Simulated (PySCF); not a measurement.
Excited-state calculation of C₃H₆OS

C₃H₆OS (thietane 1-oxide), SMILES O=S1CCC1, computed with TDDFT PBE0/def2-SVPD, vertical, gas phase, core orbitals frozen in the response (PySCF 2.14.0).

The geometry comes from this level: GFN2-xTB, MD frame at 625 fs, 200 K. It belongs to a series of runs on one base structure; here: MD frame at 625 fs, 200 K.

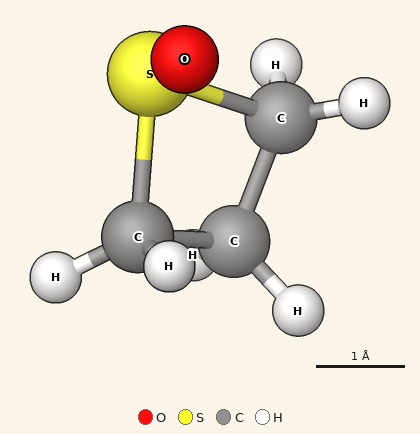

The structure (ball-and-stick view, seen at a tilt).

Input
```
{"job": {"kind": "uv", "xc": "PBE0", "basis": "def2-SVPD", "nstates": 5, "ntriplets": 0}, "charge": 0, "multiplicity": 1}
O      2.359100    -2.232300     0.139100
S      1.705400    -1.163600    -0.615800
C     -0.182000    -1.325700    -0.490000
C     -0.287300    -0.085000     0.390700
C      1.187900     0.068200     0.698500
H     -0.555000    -2.252200    -0.170400
H     -0.595400    -1.137200    -1.523800
H     -0.947600    -0.188500     1.243900
H     -0.604000     0.796500    -0.131700
H      1.446200    -0.465400     1.585100
H      1.558700     1.083900     0.693500
```

The first line tells a small driver script what to run in PySCF; the rest is the geometry in Å.

Launch command:
```bash
OMP_NUM_THREADS=1 python <driver script> task.json out
```

Output
```
coarse grid: 9688 points
cycle   1  E = -590.4490253717  dE =  8.699e-01  |g| = 8.126e-01  |ddm| = 4.650e+00
cycle   2  E = -589.6612193321  dE =  7.878e-01  |g| = 2.070e+00  |ddm| = 3.511e+00
cycle   3  E = -590.5761698484  dE = -9.150e-01  |g| = 2.120e-01  |ddm| = 2.710e+00
cycle   4  E = -590.5845770588  dE = -8.407e-03  |g| = 1.205e-01  |ddm| = 4.733e-01
cycle   5  E = -590.5883902725  dE = -3.813e-03  |g| = 1.379e-02  |ddm| = 2.243e-01
cycle   6  E = -590.5884415008  dE = -5.123e-05  |g| = 3.600e-03  |ddm| = 3.895e-02
cycle   7  E = -590.5884446662  dE = -3.165e-06  |g| = 1.044e-03  |ddm| = 7.054e-03
final grid: 88816 points
cycle   8  E = -590.6584282446  dE = -1.241e-05  |g| = 1.038e-02  |ddm| = 7.891e-02
cycle   9  E = -590.6583649735  dE =  6.327e-05  |g| = 1.938e-02  |ddm| = 3.833e-02
cycle  10  E = -590.6584531638  dE = -8.819e-05  |g| = 2.717e-03  |ddm| = 2.751e-02
cycle  11  E = -590.6584546735  dE = -1.510e-06  |g| = 2.542e-04  |ddm| = 2.961e-03
cycle  12  E = -590.6584546915  dE = -1.803e-08  |g| = 6.997e-05  |ddm| = 7.836e-04
cycle  13  E = -590.6584546926  dE = -1.053e-09  |g| = 2.414e-05  |ddm| = 1.378e-04
cycle  14  E = -590.6584546927  dE = -1.440e-10  |g| = 3.950e-06  |ddm| = 5.590e-05
```

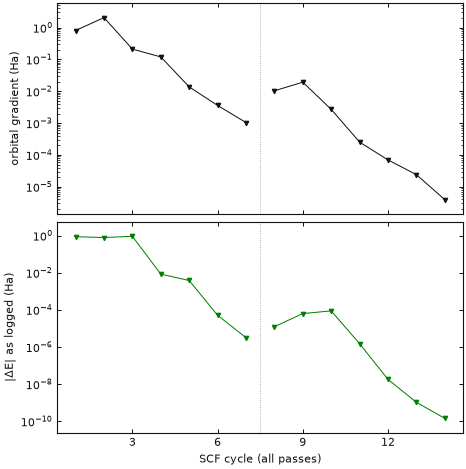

Convergence of the self-consistent field: orbital gradient and size of the energy change against the SCF cycle. The dotted line marks the change from a coarse to the final integration grid. The first 7 cycles use a coarse grid, the final grid takes over at cycle 8, and the field converges after 14 cycles in all.

```
converged SCF energy = -590.6584546927

Static polarisability (au): isotropic 58.315, principal 49.362 57.774 67.808

Singlet excitations
state   eV       nm        f      main configurations
  1   5.0728    244.4   0.02069   H->L 0.97
  2   5.5394    223.8   0.00315   H->L+1 0.85
  3   6.0463    205.1   0.02426   H->L+2 0.92
  4   6.4360    192.6   0.01437   H-1->L 0.38, H-1->L+1 0.33, H->L+3 0.12
  5   6.5155    190.3   0.00627   H-1->L+1 0.53, H->L+3 0.18, H->L+4 0.13
```

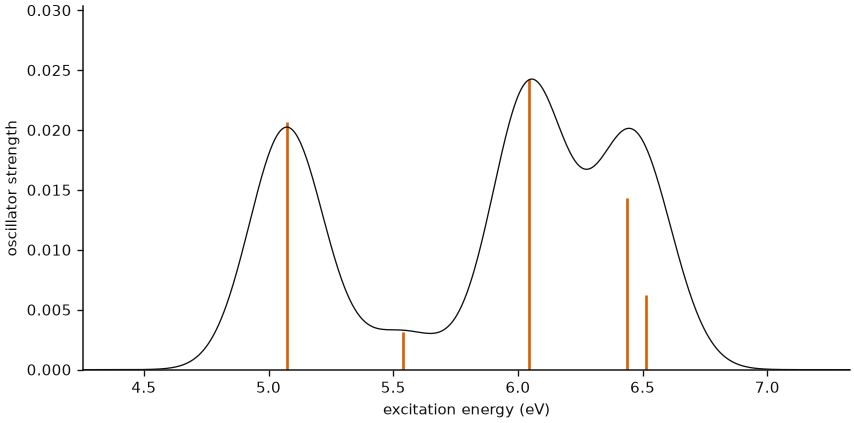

Computed excitations as sticks (degenerate states added up, dark ones marked on the axis), with a Gaussian envelope of 0.35 eV full width at half maximum, scaled to the tallest. Of the 5 states the lowest lies at 5.07 eV (f = 0.021); the strongest line is at 6.05 eV, or 205 nm (f = 0.024).

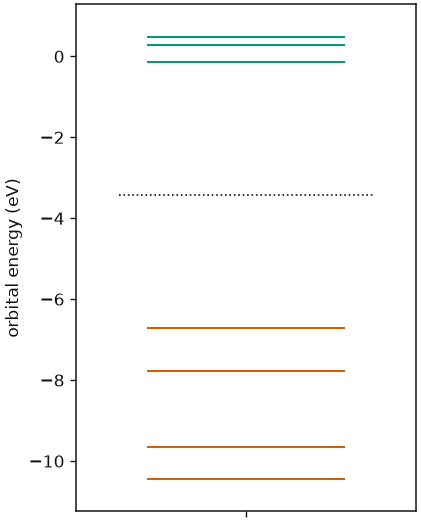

Orbital energies near the frontier; the dotted line parts filled from empty levels, and levels within 0.02 eV of each other stand side by side. Highest filled −6.72 eV, lowest empty −0.14 eV, 6.58 eV apart.

Key numbers

| quantity | value |
| --- | --- |
| outcome | converged |
| total energy | −590.658455 hartree |
| HOMO | −6.72 eV |
| LUMO | −0.14 eV |
| dipole moment | 4.01 D |
| mean polarisability | 58.31 a.u. |
| lowest excitation | 5.07 eV |
| hardware | 1 CPU thread, shared host |
| wall time | 11 s |
| peak memory | 0.69 GiB |

Hardware: one thread of Arm Neoverse V2. The machine was shared with other jobs.
